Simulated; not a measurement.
## Run report: Si, single-point calculation

Si (slab, 2 atoms in the cell), computed with DFT PBE, scalar-relativistic, plane waves, PAW, PAW set soft_1, no spin polarisation.

Figures and captions count atoms from 1; the log counts them from 0 in places.

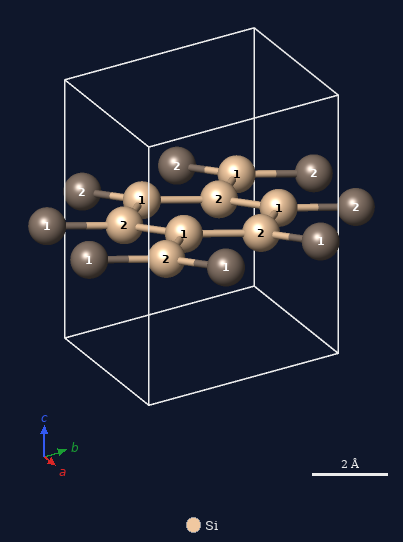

**Figure 1.** The structure (ball-and-stick view of the 2 × 2 repeat of the cell, with the vacuum cut short, seen slightly off an axis; neighbours outside the cell are drawn fainter; atoms are numbered from 1 in the order of the input). An atom can appear more than once, as a periodic image. Near neighbours in the periodic cell (some may lie outside the picture): Si has 3 Si at 2.17 Å.

Summary:

| quantity | value |
| --- | --- |
| outcome | converged |
| electrons treated | 8 |
| free energy | −1270.1531 eV |
| work function, top face | 4.53 eV |
| work function, bottom face | 4.53 eV |
| Fermi energy | −4.529 eV |
| gap on the k-point mesh | none (metallic) |
| work function (upper face) | 4.53 eV |
| largest force (length of the vector) | 0.238 eV/Å |
| hardware | 1 thread of Arm Neoverse V1, 24 GiB of memory available, shared host |
| wall time | 9.1 s |
| peak memory | 0.46 GiB |

The input:
```yaml
crystal:
  lattice:
    - [3.75, 0.0, 0.0]
    - [-1.875, 3.2475952642, 0.0]
    - [0.0, 0.0, 28.0]
  atoms:
    - { symbol: Si, position: [0.3333333333, 0.6666666667, 0.5025535714] }
    - { symbol: Si, position: [0.6666666667, 0.3333333333, 0.4974464286] }
  periodic: [true, true, false]
basis:
  ecutwfc: 420
kpoints:
  mp_grid: { grid: [15, 15, 1] }
hamiltonian:
  xc: pbe
  pseudopotentials: { kind: paw, paw: { folder: soft_1 } }
scf:
  occupations: { method: gaussian, width: 0.1 }
output:
  forces: true
  stress: true
  eigenvalues: true
  write_density: true
  write_potential: true
  elf: true
  volumetric_format: npy
```

Command:
```bash
dft run input.yaml --threads 1 --pin off --max-ram 3072MiB --backend cpu --events-out ev --progress --plain --runs-dir out
```

The program's output:
```
Engine: dft, aarch64-unknown-linux-gnu
Pseudopotentials: kind: paw
Pseudopotential: Si, paw, valence charge 4, recommended cutoff 420 eV (normal), [file]
Functional definition: PBE
  parameter kappa = 0.804
  parameter beta = 0.06672455060314922
  exchange = pbe_x(kappa = kappa, mu = beta*pi^2/3)
  correlation = pbe_c(beta = beta)
Crystal: 2 atoms, lattice volume = 340.998 Å³
Basis set: ecut = 420 eV, 6681 PW (Γ), exchange–correlation on 54×54×384 points (8 copies of the dense FFT grid, shifted against one another)
Bands: 8, of which v1, the nominal top of the filled ones, is band 4 counted from 1 (3 counted from 0)
Symmetry: 12 space group operations
Space group: P-3m1 (ITA 164), of the structure as read, at distance tolerance 7.0e-5 Å
k-points: 27 of 225
Non-local potential: Si, projectors of the file, l = 0: 2, l = 1: 2, l = 2: 1
PAW form: soft (Blöchl's): semilocal exchange-correlation on the pseudo side does not see the compensation charge
PAW one-centre angular grid: Si, 110 points (default); XC on 64 Gauss nodes
Initial density: superposition of atomic densities (neutral atoms: chi_scale 0, normalization atom)
Initial wavefunctions: pseudopotential atomic-orbital guess
Functional: x = pbe(κ = 0.804, μ = 0.2195149727645171), c = pbe(β = 0.06672455060314922)
SCF iter   1: F=—  HF=-1270.561613 eV  |F-HF|=—  |Δ(HF+E_count)|=         —  Δρ=1.79e-2  dr2=1.18e0  ethr=3.10e-3  ⟨swp⟩=13.7  Hψ=3441  notcnv=0
preconditioner: auto → LDOS  [metal: Δε(μ)=0.000 eV  Ē_g=9.056 eV  σ=0.100 eV  W_gap=0.00  n_scr=12 (ndim 8)  ℏωp=5.6 eV  f_vac=0.777  D(μ)=0.20/eV (n_scr^D=2)  β→1.0]
SCF iter   2: F=—  HF=-1270.208524 eV  |F-HF|=—  |Δ(HF+E_count)|=   3.53e-1  Δρ=4.78e-3  dr2=1.36e-1  ethr=3.10e-3  ⟨swp⟩=4.1  Hψ=811  notcnv=0
SCF iter   3: F=—  HF=-1270.153580 eV  |F-HF|=—  |Δ(HF+E_count)|=   5.49e-2  Δρ=3.48e-4  dr2=9.07e-4  ethr=1.70e-3  ⟨swp⟩=4.3  Hψ=774  notcnv=0
SCF iter   4: F=—  HF=-1270.153121 eV  |F-HF|=—  |Δ(HF+E_count)|=   4.59e-4  Δρ=6.31e-5  dr2=1.07e-5  ethr=1.13e-5  ⟨swp⟩=3.1  Hψ=431  notcnv=0
SCF iter   5: F=—  HF=-1270.153139 eV  |F-HF|=—  |Δ(HF+E_count)|=   1.88e-5  Δρ=6.48e-6  dr2=7.41e-8  ethr=1.25e-9  ⟨swp⟩=21.4  Hψ=3163  notcnv=0
SCF iter   6: F=-1270.153140 eV  HF=-1270.153140 eV  |F-HF|=7.50e-9  |Δ(HF+E_count)|=   4.61e-7  Δρ=8.04e-7  dr2=2.11e-9  ethr=9.27e-10  ⟨swp⟩=11.4  Hψ=1816  notcnv=0
SCF 1 converged in 6 iterations: F = -1270.153140 eV  dr2 = 2.11e-9
  greatest PAW one-centre occupation: 0.640 electrons in one spin orbital (limit 2), on the Si atom at site 1 (counted from 0), in its partial waves of l = 0
```

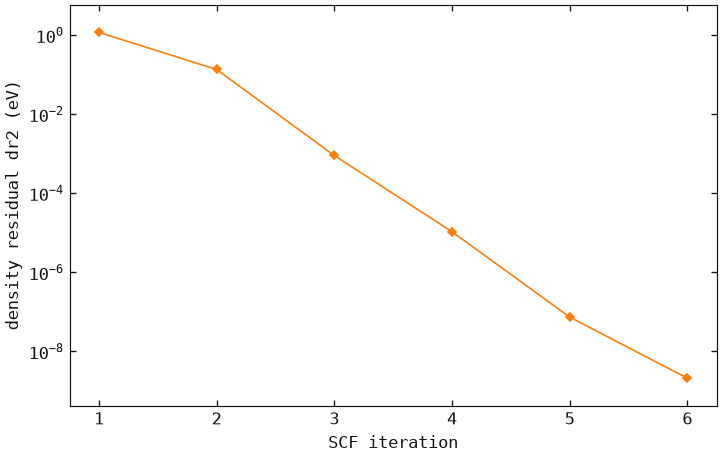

**Figure 2.** Convergence of the self-consistent field: density residual dr2 against the SCF iteration. The residual falls at every step.

```
SCF converged after 6 iterations
Free energy (F): -1270.153140 eV
Harris-Foulkes:  -1270.153140 eV  (|F-HF|=7.50e-9)
Internal energy: -1270.152137 eV  (E = F + TS)
E sigma→0 (E₀):  -1270.152638 eV
Entropy (-TS):   -0.001003 eV (-0.502 meV/atom)
Fermi energy:    -4.529483 eV
--- Per-component energies (eV) ---
  E_band       = -79.126904
  E_kinetic    = 81.870949
  E_local      = -3035.613435  (includes V_loc(G=0)·N_el)
  E_nonlocal   = 47.396677
  E_hartree    = 1462.711205
  E_xc         = -112.520098
  E_vxc        = -94.784186  (∫ρ·V_xc dr)
  E_paw        = -1023.474999  (= ΣΔE_a)
  E_vpaw       = -3.419434  (= ΣTr[D̂ρ^β])
  E_aug_tail   = 0.000074  (compensation charges beyond the density's cutoff)
  E_ewald      = 1309.477491
  E_smearing   = -0.001003  (= −TS)
  E_closure    = -0.000000  (closes the sum)
  Σ components = -1270.153140   (vs F -1270.153140, Δ=0.00e0)
--- Forces (eV/Å), atoms counted from 1 ---
  atom   1  Si     0.00000000    -0.00000000     0.23823885
  atom   2  Si     0.00000000     0.00000000    -0.23823885
  max |Σ_I F_I| component: 1.85e-17 eV/Å
--- 2D stress c σ (N/m, compression-positive) ---
        5.614172       0.000000       0.000000
        0.000000       5.614172       0.000000
        0.000000       0.000000       0.000000
  P = ½ c Tr σ = 5.6142 N/m
--- Band table (eV; the first three rows and the last of 27) ---
  k-point 0: bands = ["-16.3472", "-7.9388", "-6.1708", "-6.1708", "-1.9817 (-1.9817°)", "-1.7670", "-1.7670", "-1.6217"]
  k-point 1: bands = ["-16.2915", "-7.8853", "-6.5633", "-6.2728", "-1.9482", "-1.5640", "-1.5560", "-1.5158"]
  k-point 2: bands = ["-16.1249", "-7.7346", "-7.4444", "-6.5264", "-2.2600", "-1.3899 (-1.3899°)", "-0.9756", "-0.5748"]
  k-point 26: bands = ["-12.8329", "-12.8329", "-9.6663", "-4.5295", "-4.5295", "-0.4998", "0.8339", "1.6369"]
  ° read free of the cell's end (the report's vacuum.weakly_bound_levels)
```

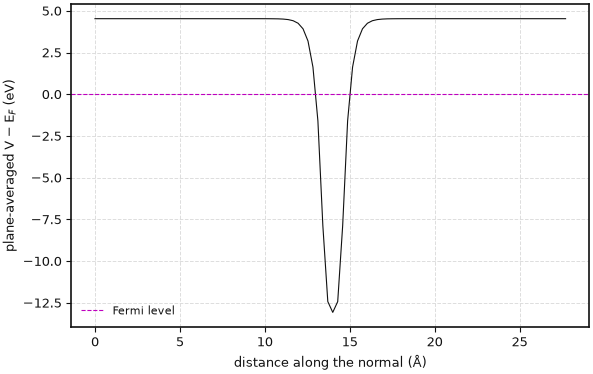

**Figure 3.** Plane average of the electrostatic potential energy of an electron across the cell, from the Fermi level. The vacuum level lies 4.53 eV above the Fermi level.

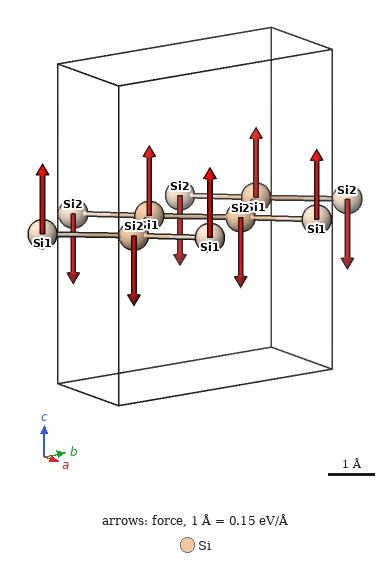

**Figure 4.** Forces on the atoms as red arrows (ball-and-stick view of the 1 × 2 repeat of the cell, with the vacuum cut short, seen slightly off an axis; neighbours outside the cell are drawn fainter; atoms are numbered from 1 in the order of the input). The largest act on Si1, Si2 (0.24 eV/Å). The geometry is not a stationary point of this energy.

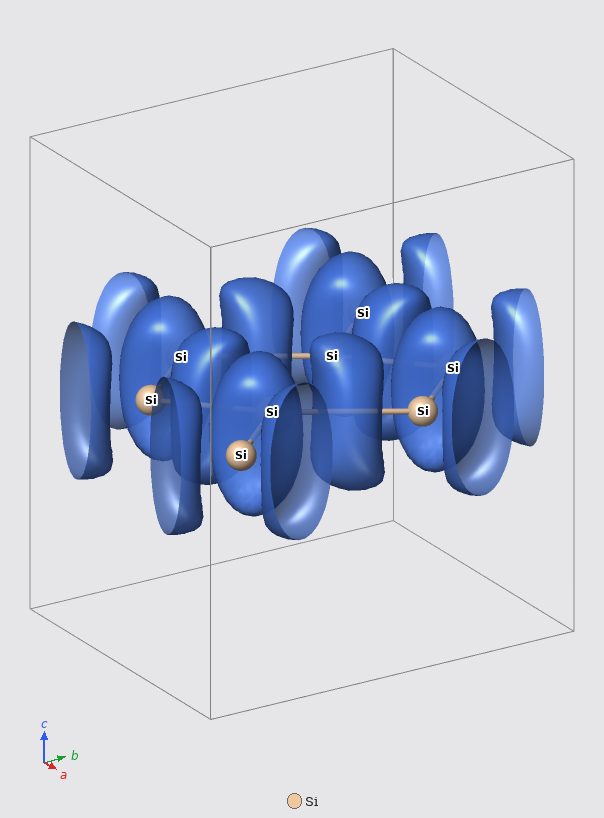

**Figure 5.** Isosurface of the ELF at 0.8 (blue), seen slightly off an axis. Core shells and regions of very low density are left out. Sticks mark near contacts. Profiles from the grid: Si–Si (2.17 Å): the ELF peaks at about 0.95 between the atoms, as expected for localised, shared-pair bonding. Core electrons are frozen (PAW), so the fields are smoothed inside the atomic spheres.

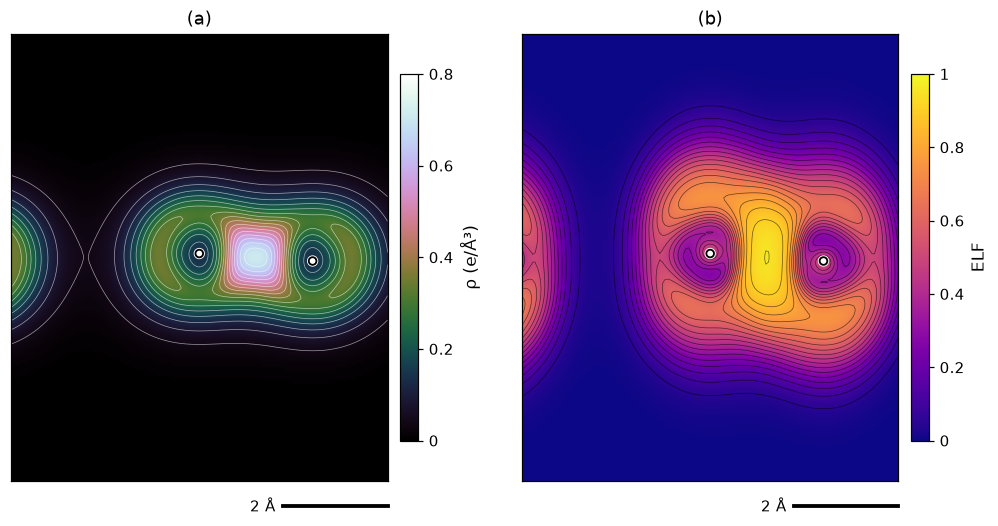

**Figure 6.** (a) valence pseudo-density; (b) electron localisation function on the (110) plane of the calculation cell, a cut from vacuum to vacuum. Circles mark the nuclei in the plane (Si). The density dies away to nearly zero in the vacuum.
